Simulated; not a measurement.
# The potential step between two gates: 1T-HfS2 bilayer, AA

Two oppositely charged gates put a neutral stack in a displacement field D. The voltage between them is D/ε₀ times an electrical distance, shorter than the real one because the stack screens.

How it was computed: unnamed code, plane waves with PAW datasets (the program's set soft_1), PBE-D3(BJ); isolated slab, charged sheets 5 Å from the outer atoms behind model barriers, atoms held. Voltages count from the uncharged case.

```
  run  D/ε₀ (V/nm)  step in an electron's potential, upper less lower gate (eV)
run 1       −1.810                                                       −1.675
run 2        0.000                                                        0.000
run 3        0.905                                                        0.838
run 4        1.810                                                        1.675
run 5        2.714                                                        2.512
run 6        3.619                                                            ?
```

**Question.** What value belongs in the row marked “?”, and how far can the other rows tell?

A least-squares line through the 5 rows shown has slope 0.9255 and intercept 0.0001; no row lies more than 0.001 eV off it. The size of the slope, 0.926 nm, is the electrical distance; the sheets are 1.871 nm apart, and screening reaches beyond the outer atoms. At 3.619 it gives 0.9255 × 3.619 + 0.0001 = 3.349 eV, beyond the rows fitted. Rounding and scatter of the rows alone allow about ±0.001 eV there.

The run itself gives 3.348 eV: a miss of −0.001 eV, or 0.0 % of the value. Screening stays linear to within 1 % over this range.

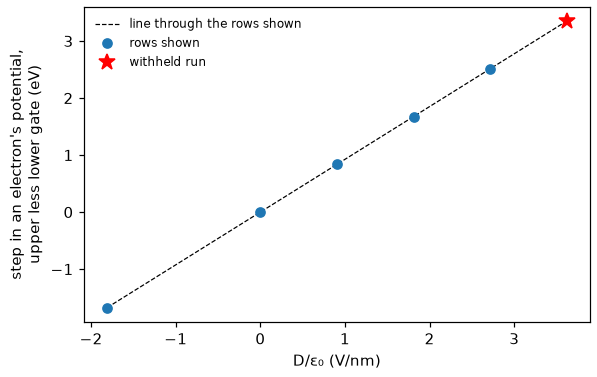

The fit and the withheld run.

Caveats: The gates are model sheets, not atoms. Spin-orbit coupling is left out, which changes the bands of elements this heavy.

Measured cost of this study's runs, whether or not they are used above (PBE-D3(BJ), HfS2, 6 atoms, cutoff 420 eV), all on 4 threads of Intel Xeon Platinum 8375C at 2.90GHz (Ice Lake), shared host:

| run | k-mesh | runs | wall time |
| --- | --- | --- | --- |
| cell relaxation | 12×12×1 | 1 | 67 s |
| SCF, bands and DOS | 24×24×1 | 3 | 63 to 68 s each |
| SCF and bands | 24×24×1 | 3 | 59 to 65 s each |

[Logs are printed without paths, hosts, clocks, repeated set-up lines and the standing remarks that a program may print on its own settings, such as how far it seeks lower states.]
